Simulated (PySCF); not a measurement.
# Run report: C₄F₆O₃, spin–spin coupling calculation

- system: C₄F₆O₃, SMILES O=C(OC(=O)C(F)(F)F)C(F)(F)F
- method: B3LYP/pcSseg-1 F:pcJ-1 indirect spin-spin coupling, non-relativistic, gas phase (PySCF 2.14.0)

The geometry comes from this level: PBE0-D3(BJ)/def2-SVP.

Figures and captions count atoms from 1; the log counts them from 0 in places.

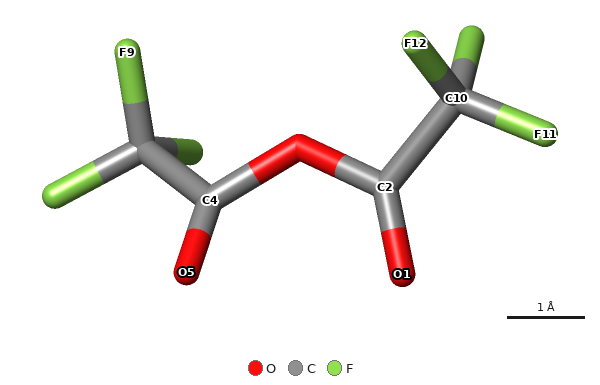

Fig. 1: The structure (stick view, seen at a tilt; atoms are numbered from 1 in the order of the input). Bond lengths as drawn: C–C 1.54 Å, C–F 1.32 to 1.33 Å and C–O 1.18 to 1.37 Å.

## The input
```
{"job": {"xc": "B3LYP", "basis": {"default": "pcSseg-1", "F": "pcJ-1"}, "nuclei": ["H", "F", "P", "Si", "B"], "kind": "j"}, "charge": 0, "multiplicity": 1}
O      1.591356    -1.341509     1.051613
C      1.276270    -0.492697     0.293813
O      0.007259    -0.053609     0.040461
C     -1.026976    -0.272518     0.906401
O     -0.942530    -0.542952     2.052583
C     -2.345498    -0.067589     0.136714
F     -2.427745    -0.957673    -0.845700
F     -3.368431    -0.223866     0.951211
F     -2.383907     1.151313    -0.385473
C      2.244862     0.301034    -0.602949
F      3.459032    -0.199554    -0.506141
F      2.261453     1.569520    -0.207148
F      1.850323     0.253665    -1.867972
```

The first line tells a small driver script what to run in PySCF; the rest is the geometry in Å.

Run on 1 CPU thread, shared host.

Command:
```bash
OMP_NUM_THREADS=1 python <driver script> task.json out
```

## Output
```
coarse grid: 14120 points
cycle   1  E = -976.4151240957  dE =  2.955e+00  |g| = 1.802e+00  |ddm| = 3.471e+00
cycle   2  E = -974.3492994200  dE =  2.066e+00  |g| = 3.885e+00  |ddm| = 3.271e+00
cycle   3  E = -976.8968315341  dE = -2.548e+00  |g| = 6.686e-01  |ddm| = 2.641e+00
cycle   4  E = -976.9665201296  dE = -6.969e-02  |g| = 2.506e-01  |ddm| = 4.968e-01
cycle   5  E = -976.9766952316  dE = -1.018e-02  |g| = 3.850e-02  |ddm| = 1.241e-01
cycle   6  E = -976.9769386867  dE = -2.435e-04  |g| = 1.618e-02  |ddm| = 2.721e-02
cycle   7  E = -976.9769797134  dE = -4.103e-05  |g| = 3.152e-03  |ddm| = 8.556e-03
cycle   8  E = -976.9769813310  dE = -1.618e-06  |g| = 7.058e-04  |ddm| = 2.407e-03
final grid: 148080 points
cycle   9  E = -977.1163274165  dE = -2.361e-04  |g| = 7.983e-03  |ddm| = 2.025e-02
cycle  10  E = -977.1163082386  dE =  1.918e-05  |g| = 1.331e-02  |ddm| = 9.916e-03
cycle  11  E = -977.1163352540  dE = -2.702e-05  |g| = 2.380e-03  |ddm| = 7.247e-03
cycle  12  E = -977.1163361534  dE = -8.994e-07  |g| = 8.030e-04  |ddm| = 1.752e-03
cycle  13  E = -977.1163362568  dE = -1.034e-07  |g| = 1.936e-04  |ddm| = 4.578e-04
cycle  14  E = -977.1163362627  dE = -5.854e-09  |g| = 4.664e-05  |ddm| = 1.279e-04
cycle  15  E = -977.1163362630  dE = -3.456e-10  |g| = 1.468e-05  |ddm| = 3.158e-05
```

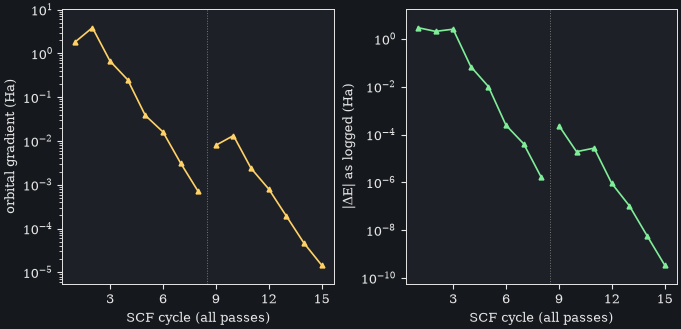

Fig. 2: Convergence of the self-consistent field: orbital gradient and size of the energy change against the SCF cycle. The dotted line marks the change from a coarse to the final integration grid. The first 8 cycles use a coarse grid, the final grid takes over at cycle 9, and the field converges after 15 cycles in all.

```
converged SCF energy = -977.1163362630

Indirect spin-spin couplings (Hz)
  i      j    bonds     total        FC       PSO       DSO        SD
  6 F    7 F    2     46.937    30.560   -31.413    -0.333    48.124
  6 F    8 F    2    101.321    37.135     4.190    -0.241    60.236
  6 F   11 F    6      0.297     0.327     0.651    -0.487    -0.194
  6 F   12 F    6     -0.203    -0.161    -0.382     0.290     0.049
  7 F    8 F    2     45.863    30.014   -31.801    -0.337    47.987
  7 F   10 F    6      0.509     0.280     0.792    -0.815     0.253
  8 F   11 F    6     -0.193    -0.213    -0.283     0.231     0.072
 10 F   11 F    2     53.911    32.893   -27.854    -0.334    49.206
 10 F   12 F    2     40.166    28.248   -34.802    -0.337    47.057
 11 F   12 F    2    100.933    37.533     3.546    -0.239    60.094
```

## Summary

```csv
quantity,value
outcome,converged
total energy,−977.116336 hartree
HOMO,−9.27 eV
LUMO,−2.90 eV
dipole moment,1.26 D
wall time,1.9 min
peak memory,1.3 GiB
```

Hardware used: one thread of Intel Xeon Platinum 8488C. The machine was shared with other jobs.
